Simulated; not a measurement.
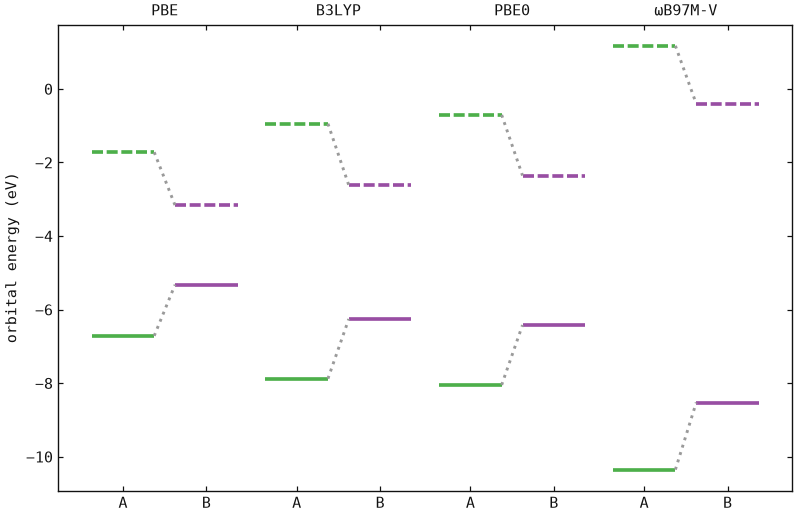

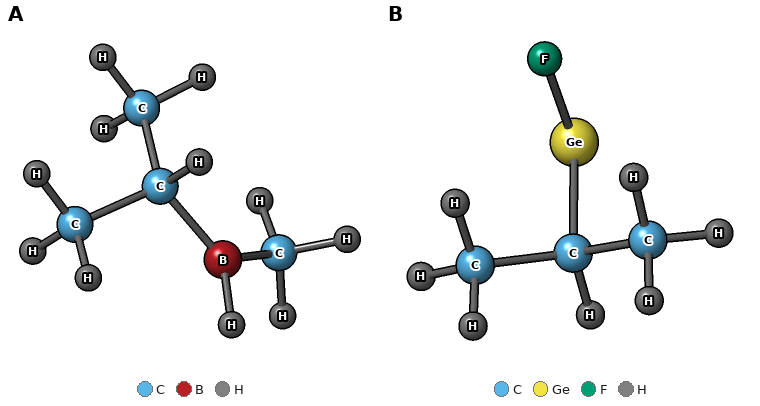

One change: A, C₄H₁₁B (SMILES CBC(C)C), becomes B, C₃H₇FGe (SMILES C[CH](C)[Ge][F]). CH₄B (bound through B) on C is replaced by GeF (bound through Ge). HOMO (solid) and LUMO (dashed) computed in def2-TZVPP at PBE0-D4/def2-TZVP geometries, both minima by their frequencies, gas phase. Empty levels above zero depend strongly on the basis.

What does the change do to HOMO and LUMO?

Answer. PBE: the HOMO rises by 1.39 eV, the LUMO falls by 1.44 eV, and the separation goes from 4.99 to 2.16 eV. B3LYP: the HOMO rises by 1.62 eV, the LUMO falls by 1.67 eV, and the separation goes from 6.93 to 3.64 eV. PBE0: the HOMO rises by 1.63 eV, the LUMO falls by 1.65 eV, and the separation goes from 7.34 to 4.06 eV. ωB97M-V: the HOMO rises by 1.82 eV, the LUMO falls by 1.58 eV, and the separation goes from 11.52 to 8.12 eV.

Do the functionals agree on the effect?

Answer. They agree on the direction for both levels; the HOMO shift lies between 1.39 and 1.82 eV and the LUMO shift between −1.67 and −1.44 eV, while the separations themselves differ by up to 6.5 eV between functionals.

Caveats: one conformer of each flexible molecule.
